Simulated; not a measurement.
# B3H6N: atomisation energy, by script

How much energy holds B3H6N together? The task is an atomisation energy, for B3H6N. SMILES: BN(B)B.

All numbers are computed with an electronic-structure code, driven from Python. Level of theory: B3LYP+D4/aug-cc-pVDZ.

### 1 Starting point

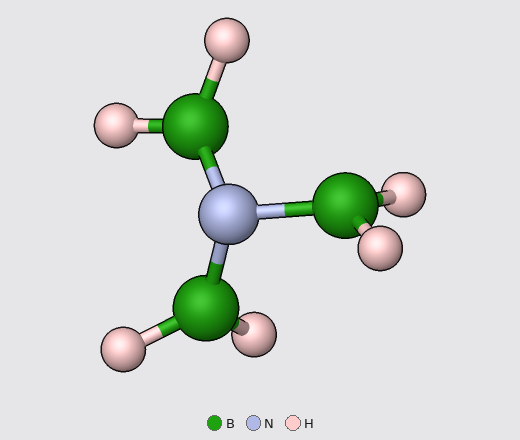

The starting structure, viewed from a chosen angle; boron green, nitrogen light blue, hydrogen pink.

No structure file is read: the coordinates are typed or built in the script.

### 2 The code

tae_b3h6n.py reads:

```python
"""Energy to split B3H6N into its atoms."""

from collections import Counter

import dft


def single_point(molecule, charge=0, unpaired=0):
    calc = (
        molecule.calculation()
        .basis(gaussian="aug-cc-pVDZ")
        .functional("b3lyp", dispersion="d4")
    )
    if charge:
        calc = calc.charge(charge)
    if unpaired:
        calc = calc.spin("collinear", total=unpaired)
    return calc.run(threads=1, backend="cpu").report["free_energy_ev"]

GEOMETRY = """
B    -0.98980    0.39320   -0.83570
N     0.36780    0.00810   -0.44550
B     0.25990   -1.36830    0.19280
B     0.96840    1.02350    0.57930
H    -1.45370    0.08860   -1.91620
H    -1.84880    0.69360   -0.01810
H     1.23880   -1.76210    0.84340
H    -0.29610   -2.20670   -0.32780
H     0.42210    1.07470    1.70910
H     1.41450    2.00420    0.22170
"""


def main() -> None:
    mol = dft.Crystal.molecule()
    for line in GEOMETRY.strip().splitlines():
        symbol, *xyz = line.split()
        mol = mol.atom(symbol, [float(v) for v in xyz])

    # Hund ground states
    unpaired = {"B": 1, "N": 3, "H": 1}
    counts = Counter(site.symbol for site in mol.cartesian_sites)
    atom_energy = {s: single_point(dft.Crystal.molecule().atom(s, (0, 0, 0)), 0, unpaired[s]) for s in counts}
    whole = single_point(mol, 0, 0)
    for s, e in atom_energy.items():
        print(f"{s:2s} x{counts[s]}  {e:14.5f} eV")
    print(f"B3H6N: {whole:.5f} eV")
    split = sum(counts[s] * e for s, e in atom_energy.items()) - whole
    print(f"atomisation energy (no zero-point term): {96.485332 * split:.1f} kJ/mol, {split / sum(counts.values()):.3f} eV an atom")


if __name__ == "__main__":
    main()
```

### 3 What the engine is handed

The engine receives this input (first run):

```yaml
crystal:
  periodic: [false, false, false]
  atoms:
    - { symbol: B, position_ang: [0.0, 0.0, 0.0] }
basis:
  gaussian:
    orbitals: aug-cc-pVDZ
hamiltonian:
  xc: b3lyp
  dispersion: d4
magnetization:
  spin_polarized: true
  initial_magnetization: 1.0
```

### 4 Running it

Command:

```console
> python tae_b3h6n.py
```

Output:

```text
B  x3      -671.07584 eV
N  x1     -1485.57406 eV
H  x6       -13.65079 eV
B3H6N: -3616.46598 eV
atomisation energy (no zero-point term): 3450.3 kJ/mol, 3.576 eV an atom
```

Run time: 4.5 s. Hardware: 1 thread of AMD EPYC 7B13 (Zen 3), shared host; peak memory 0.28 GiB.

### 5 What changed from run to run

The engine's inputs for the other runs:

Run 2, against run 1:

```diff
@@ -4 +4 @@
-    - { symbol: B, position_ang: [0.0, 0.0, 0.0] }
+    - { symbol: "N", position_ang: [0.0, 0.0, 0.0] }
@@ -13 +13 @@
-  initial_magnetization: 1.0
+  initial_magnetization: 3.0
```

Run 3, against run 1:

```diff
@@ -4 +4 @@
-    - { symbol: B, position_ang: [0.0, 0.0, 0.0] }
+    - { symbol: H, position_ang: [0.0, 0.0, 0.0] }
```

Run 4, against run 1:

```diff
@@ -4 +4,10 @@
-    - { symbol: B, position_ang: [0.0, 0.0, 0.0] }
+    - { symbol: B, position_ang: [-0.9898, 0.3932, -0.8357] }
+    - { symbol: "N", position_ang: [0.3678, 0.0081, -0.4455] }
+    - { symbol: B, position_ang: [0.2599, -1.3683, 0.1928] }
+    - { symbol: B, position_ang: [0.9684, 1.0235, 0.5793] }
+    - { symbol: H, position_ang: [-1.4537, 0.0886, -1.9162] }
+    - { symbol: H, position_ang: [-1.8488, 0.6936, -0.0181] }
+    - { symbol: H, position_ang: [1.2388, -1.7621, 0.8434] }
+    - { symbol: H, position_ang: [-0.2961, -2.2067, -0.3278] }
+    - { symbol: H, position_ang: [0.4221, 1.0747, 1.7091] }
+    - { symbol: H, position_ang: [1.4145, 2.0042, 0.2217] }
@@ -11,3 +19,0 @@
-magnetization:
-  spin_polarized: true
-  initial_magnetization: 1.0
```

### 6 What each run gave

One row for each of the 4 runs:

| run | system | unpaired or total moment | energy (eV) | <S²> | SCF cycles | CPU time (s) |
| --- | --- | --- | --- | --- | --- | --- |
| 1 | B | 1 | -671.0758 | 0.75 | 12 | 0.15 |
| 2 | N | 3 | -1485.5741 | 3.75 | 10 | 0.12 |
| 3 | H | 1 | -13.6508 | 0.75 | 10 | 0.07 |
| 4 | B3H6N | not set | -3616.4660 | 0.00 | 16 | 3.8 |

Totals carry meaning only in balanced differences at one level of theory.

### 7 What came out

```
                         quantity          value
atomisation energy, no zero point  3450.3 kJ/mol
                    runs compared              4
```

In words: Zero-point motion and spin-orbit terms of the atoms are left out, and both would lower it. 3450.3 kJ/mol from the electronic energies, without the zero-point term. Reading the output:
- The geometry is a force-field or estimated start, not a minimum of this method, and the basis set is short of its limit. All parts are taken at fixed geometry, without zero-point energy.
- b3lyp holds the VWN-RPA fit, as in Gaussian; the form of ORCA and Turbomole is b3lyp5.
